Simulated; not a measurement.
# States layer by layer in 1T-MnCl₂ under 1T-ZrS₂

The density of states of 1T-MnCl₂ under 1T-ZrS₂, projected onto the atoms of each layer (PBE-D3(BJ), 18 × 18 k-points in the plane). Symbols along the top name the layers, the dashed line is the valence edge. The brightest or darkest 1 % of values share one colour.

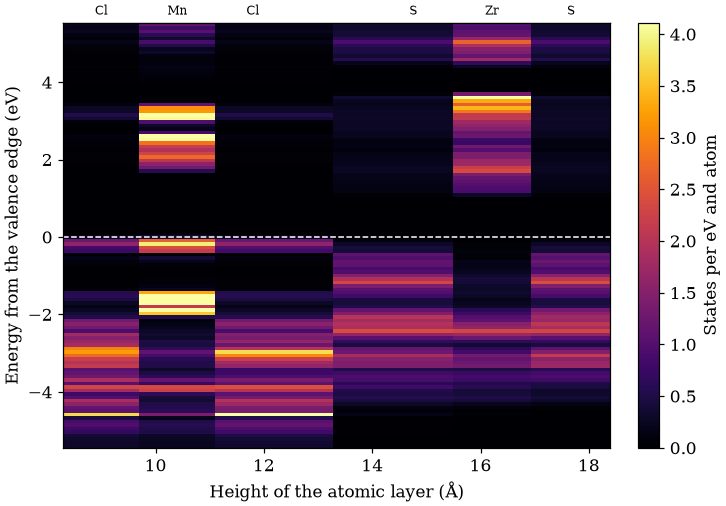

The lower sheet, 1T-MnCl₂, has hardly any states from 0.0 to 1.8 eV, the upper one, 1T-ZrS₂, from −0.3 to 1.1 eV. Both edges of 1T-MnCl₂ lie higher, so electrons come to rest in 1T-ZrS₂ and holes in 1T-MnCl₂: a staggered (type-II) alignment. Both sheets share one cell in the plane, so at least one of them is strained.

Unless a measurement is named, the values are calculated.

Cost of the run (SCF, bands and DOS, PBE-D3(BJ), spin-polarised, ZrMnS2Cl2, 6 atoms, k-mesh 18×18×1, cutoff 420 eV): 57 s of wall time on 4 threads of Arm Neoverse V2, shared host.
